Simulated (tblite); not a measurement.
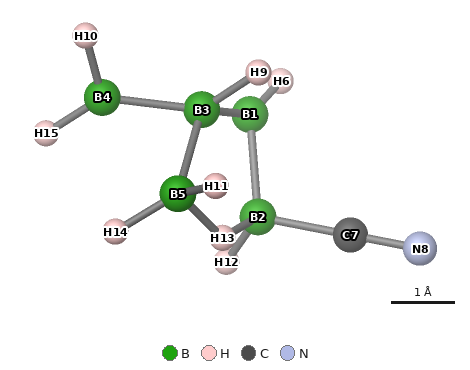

**Figure 1.** The structure as given in the input (ball-and-stick view, seen at a tilt; atoms are numbered from 1 in the order of the input).

## CH₈B₅N: saddle-point search

CH₈B₅N (nido-B5H9 (CN for H, site a on B)), computed with GFN2-xTB saddle search (eigenvector following) and harmonic vibrations, gas phase (tblite 0.8.0).

## Input
```
{"job": {"xc": "GFN2-xTB", "basis": "xTB", "kind": "saddle"}, "charge": 0, "multiplicity": 1}
B     -1.467573     0.292508     0.645658
B      0.049493     1.127674     0.724334
B     -0.558331    -0.667592    -0.186041
B     -0.606494    -0.919768    -1.782884
B      1.191418    -0.456127    -0.639253
H     -2.472086     0.500816     1.184575
C      0.513189     1.124506     2.186599
N      0.843628     1.140146     3.287123
H     -0.551376    -1.463359     0.707659
H     -0.867845    -2.031840    -2.061944
H      1.870648    -1.237521    -0.079713
H     -0.069172     2.202936     0.242669
H      1.081975     0.620108     0.098698
H      1.641997    -0.066898    -1.656102
H     -0.599470    -0.165590    -2.671380
```

The first line tells a small driver script what to run in tblite; the rest is the geometry in Å.

Launched with:
```bash
OMP_NUM_THREADS=1 python <driver script> task.json out
```

## Log
```
step      E/eV     max force
  0    -412.92462   0.4216
  1    -412.93548   0.2514
  2    -412.92768   0.1603
  3    -412.91922   0.1610
  4    -412.93501   0.3274
  5    -412.92821   0.1302
  6    -412.93517   0.0278
  7    -412.93830   0.1434
  8    -412.93713   0.0230
  9    -412.93841   0.0468
 10    -412.93900   0.0154
 11    -412.93910   0.0032
lowest wavenumbers (cm-1): -362.5 78.7 89.0 124.0 176.4 280.4
```

## Trajectory as extended XYZ (Å, eV, eV/Å), 7 of the 12 frames kept, from step=0 to step=11
```
15
Properties=species:S:1:pos:R:3:forces:R:3 step=0 energy=-412.92462
B    -1.4676    0.2925    0.6457    0.0980  -0.0410  -0.4080
B     0.0495    1.1277    0.7243    0.0210  -0.0050  -0.0120
B    -0.5583   -0.6676   -0.1860    0.0070  -0.0580   0.4160
B    -0.6065   -0.9198   -1.7829    0.0000  -0.0060  -0.0140
B     1.1914   -0.4561   -0.6393    0.0130   0.0100   0.0130
H    -2.4721    0.5008    1.1846   -0.0010  -0.0100   0.0010
C     0.5132    1.1245    2.1866   -0.0150  -0.0080   0.0160
N     0.8436    1.1401    3.2871    0.0070  -0.0100  -0.0080
H    -0.5514   -1.4634    0.7077    0.0070   0.0000   0.0220
H    -0.8678   -2.0318   -2.0619    0.0000   0.0050  -0.0060
H     1.8706   -1.2375   -0.0797    0.0050   0.0060   0.0090
H    -0.0692    2.2029    0.2427   -0.0140  -0.0090  -0.0080
H     1.0820    0.6201    0.0987    0.0000   0.0000  -0.0090
H     1.6420   -0.0669   -1.6561   -0.0070  -0.0200  -0.0010
H    -0.5995   -0.1656   -2.6714   -0.1210   0.1450  -0.0100
15
Properties=species:S:1:pos:R:3:forces:R:3 step=2 energy=-412.92768
B    -1.4673    0.2519    0.6395   -0.0250  -0.0280  -0.0380
B     0.0467    1.1425    0.6572    0.0110   0.0150  -0.0040
B    -0.5399   -0.6574   -0.1953    0.0290  -0.0780   0.1370
B    -0.6052   -0.8923   -1.7942   -0.0120  -0.0010  -0.0160
B     1.1926   -0.4716   -0.5824    0.1100  -0.0040  -0.0390
H    -2.4325    0.4029    1.2678    0.0350   0.0420  -0.1020
C     0.5291    1.0922    2.1141    0.0200   0.0110   0.1040
N     0.8827    1.0451    3.2073   -0.0350   0.0180  -0.0970
H    -0.6274   -1.3795    0.7689    0.0210   0.0040  -0.0310
H    -0.8287   -1.9960   -2.1362    0.0090   0.0490   0.0070
H     1.8447   -1.1771    0.1092   -0.0530   0.0900  -0.1110
H    -0.1390    2.2263    0.2140    0.0060  -0.0460   0.0050
H     1.0875    0.7212   -0.0042   -0.0020  -0.0720  -0.0160
H     1.6877   -0.2334   -1.6337   -0.0670  -0.0250   0.1370
H    -0.6311   -0.0747   -2.6319   -0.0480   0.0240   0.0640
15
Properties=species:S:1:pos:R:3:forces:R:3 step=4 energy=-412.93501
B    -1.4139    0.1191    0.6980    0.2650  -0.1720  -0.0860
B     0.0691    1.1138    0.6023   -0.0080   0.0170  -0.0040
B    -0.4803   -0.6643   -0.2352   -0.0270   0.0120  -0.0290
B    -0.6685   -0.8464   -1.8200   -0.0320   0.0290  -0.0540
B     1.2277   -0.5053   -0.5327    0.0260   0.0290  -0.0240
H    -2.3709    0.2733    1.3176   -0.1780   0.0610   0.0920
C     0.5062    1.1386    2.0762   -0.0350  -0.0300  -0.0800
N     0.8295    1.1466    3.1786    0.0130   0.0210   0.0690
H    -0.7072   -1.2957    0.8113   -0.0870   0.0960  -0.0200
H    -0.9037   -1.9169   -2.2486    0.0150   0.0810   0.0260
H     1.8631   -1.1816    0.1927    0.0200  -0.0320   0.0050
H    -0.1565    2.1687    0.1161    0.0200  -0.0170   0.0110
H     1.1507    0.7128    0.0040   -0.0030   0.0100   0.0220
H     1.7320   -0.3146   -1.5804    0.0190   0.0330  -0.0230
H    -0.6773    0.0520   -2.5799   -0.0090  -0.1390   0.0960
15
Properties=species:S:1:pos:R:3:forces:R:3 step=6 energy=-412.93517
B    -1.4313    0.1680    0.6584   -0.0050  -0.0160   0.0070
B     0.0671    1.1189    0.6286    0.0010   0.0010   0.0030
B    -0.4811   -0.6705   -0.2088    0.0070  -0.0150   0.0060
B    -0.6533   -0.8710   -1.7948   -0.0100   0.0030   0.0040
B     1.2260   -0.4909   -0.5630    0.0130   0.0000  -0.0040
H    -2.4159    0.3420    1.2447    0.0170   0.0010  -0.0220
C     0.5087    1.1153    2.1003   -0.0040   0.0030   0.0160
N     0.8340    1.1083    3.2026   -0.0110   0.0080  -0.0100
H    -0.6854   -1.3146    0.8151   -0.0010   0.0140  -0.0150
H    -0.8819   -1.9539   -2.1867   -0.0090   0.0100   0.0040
H     1.8884   -1.1893    0.1180    0.0010   0.0050  -0.0120
H    -0.1313    2.1849    0.1559    0.0060  -0.0050  -0.0020
H     1.1379    0.7023    0.0222    0.0050  -0.0070   0.0040
H     1.7056   -0.2454   -1.6126   -0.0030   0.0010   0.0080
H    -0.6875   -0.0041   -2.5798   -0.0070  -0.0050   0.0140
15
Properties=species:S:1:pos:R:3:forces:R:3 step=7 energy=-412.93830
B    -1.4118    0.1554    0.6439   -0.0060  -0.0060  -0.0030
B     0.0793    1.1115    0.6301    0.0120   0.0020   0.0180
B    -0.4466   -0.6830   -0.2102   -0.0060  -0.0060  -0.0440
B    -0.6935   -0.8665   -1.7886    0.0010  -0.0090   0.0440
B     1.2531   -0.4947   -0.5636    0.0090   0.0000  -0.0020
H    -2.4111    0.3275    1.2046    0.0130  -0.0020  -0.0090
C     0.4884    1.1280    2.1121    0.0280   0.0050   0.1130
N     0.7845    1.1431    3.2237   -0.0390  -0.0010  -0.1380
H    -0.6669   -1.3201    0.8137    0.0010   0.0000  -0.0020
H    -0.9588   -1.9426   -2.1770    0.0000   0.0190   0.0100
H     1.9282   -1.1994    0.0986   -0.0020   0.0080  -0.0080
H    -0.1091    2.1724    0.1416    0.0030  -0.0070   0.0030
H     1.1627    0.6869    0.0526   -0.0030  -0.0030   0.0040
H     1.7194   -0.2217   -1.6123   -0.0070  -0.0050   0.0150
H    -0.7177    0.0032   -2.5693   -0.0030   0.0040  -0.0010
15
Properties=species:S:1:pos:R:3:forces:R:3 step=9 energy=-412.93841
B    -1.4127    0.1517    0.6459   -0.0030  -0.0030  -0.0010
B     0.0777    1.1095    0.6291    0.0050   0.0010   0.0060
B    -0.4484   -0.6856   -0.2097    0.0000  -0.0040  -0.0140
B    -0.6907   -0.8621   -1.7880   -0.0030  -0.0030   0.0120
B     1.2513   -0.4974   -0.5618    0.0040   0.0000   0.0000
H    -2.4109    0.3236    1.2080    0.0050  -0.0010  -0.0060
C     0.4902    1.1317    2.1094    0.0090   0.0010   0.0370
N     0.7900    1.1512    3.2191   -0.0160   0.0010  -0.0440
H    -0.6694   -1.3236    0.8136    0.0010   0.0010  -0.0020
H    -0.9538   -1.9360   -2.1829   -0.0030   0.0100   0.0060
H     1.9252   -1.2009    0.1022    0.0020   0.0020  -0.0020
H    -0.1130    2.1686    0.1380    0.0020  -0.0030   0.0010
H     1.1606    0.6849    0.0512    0.0000  -0.0010   0.0020
H     1.7187   -0.2278   -1.6102    0.0000   0.0000   0.0030
H    -0.7149    0.0122   -2.5640   -0.0030  -0.0020   0.0020
15
Properties=species:S:1:pos:R:3:forces:R:3 step=11 energy=-412.93910
B    -1.3991    0.1455    0.6301    0.0000   0.0000   0.0000
B     0.0863    1.1063    0.6289    0.0000   0.0000   0.0000
B    -0.4225   -0.6927   -0.2137    0.0000   0.0000  -0.0020
B    -0.7229   -0.8598   -1.7814    0.0000  -0.0010   0.0010
B     1.2727   -0.4963   -0.5584    0.0000   0.0000   0.0000
H    -2.4071    0.3140    1.1750    0.0000   0.0000   0.0000
C     0.4777    1.1345    2.1148    0.0010   0.0000   0.0030
N     0.7584    1.1607    3.2290   -0.0010   0.0000  -0.0030
H    -0.6547   -1.3273    0.8090    0.0000   0.0000   0.0000
H    -1.0167   -1.9290   -2.1658    0.0000   0.0010   0.0010
H     1.9546   -1.1986    0.0988    0.0000   0.0000   0.0000
H    -0.0991    2.1636    0.1322    0.0000   0.0000   0.0000
H     1.1764    0.6811    0.0682    0.0000   0.0000   0.0000
H     1.7335   -0.2130   -1.6057    0.0000   0.0000   0.0000
H    -0.7376    0.0112   -2.5609    0.0000   0.0000   0.0000
```

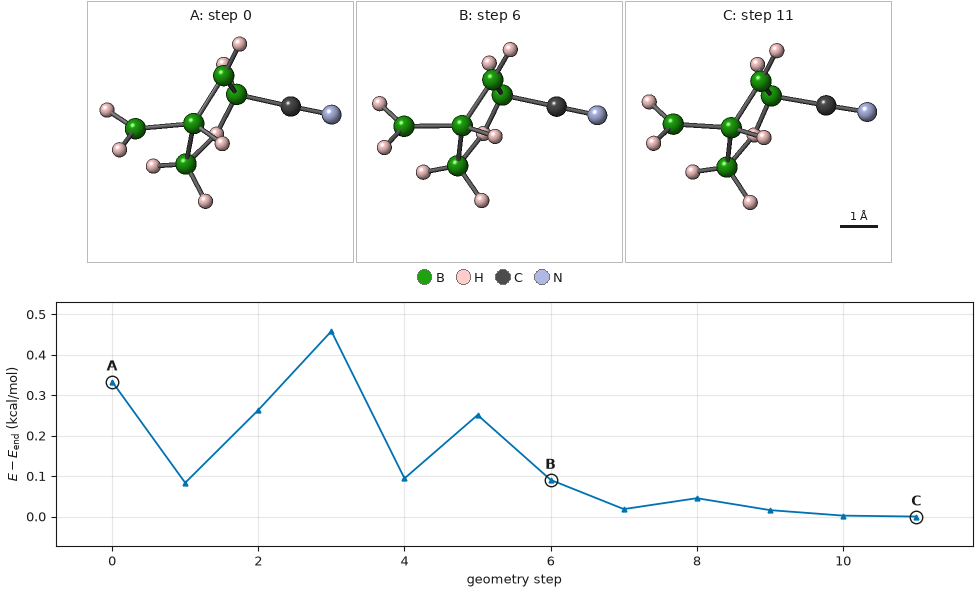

**Figure 2.** Frames of the saddle-point search (ball-and-stick view, seen at a tilt) above the curves, on which the letters mark them (steps are counted from 0).

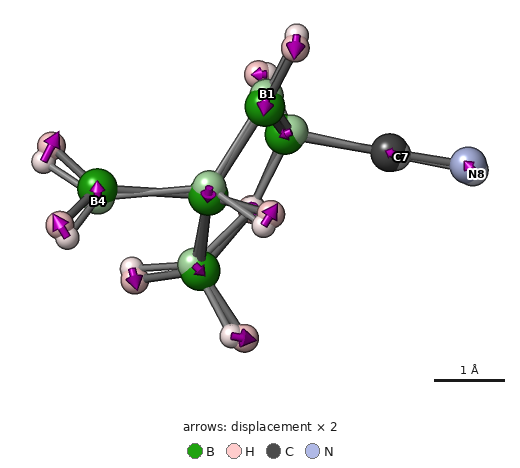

**Figure 3.** Start (faint) and end (solid) with the displacements as pink arrows, magnified 2 times (ball-and-stick view, seen at a tilt). The two geometries are laid on each other by the best rigid fit. H15 moves most after the best rigid fit: 0.25 Å. By element the largest moves are H 0.25 Å, B 0.17 Å, N 0.10 Å, C 0.08 Å. Among the contacts that change: B3–B5 1.820 → 1.741 Å, B1–B2 1.734 → 1.769 Å, B3–H9 1.197 → 1.226 Å, B5–H13 1.310 → 1.337 Å. Among the angles that change: B1–B3–H9 90.8° → 72.8°, B4–B3–B5 78.5° → 90.0°, B5–B3–H9 104.9° → 114.1°. Over 11 geometry steps the energy falls by 0.33 kcal/mol. Largest force component: 0.42 eV/Å at the start, 0.003 eV/Å at the end. (Atoms are counted from 1 in the order of the input.)

## Results in brief

| quantity | value |
| --- | --- |
| outcome | converged |
| total energy | −412.9391 eV |
| point group | C1 |
| hardware | 1 CPU thread, shared host |
| wall time | 3.6 s |
| peak memory | 0.18 GiB |

Hardware: one thread of Arm Neoverse V1. The machine was shared with other jobs.
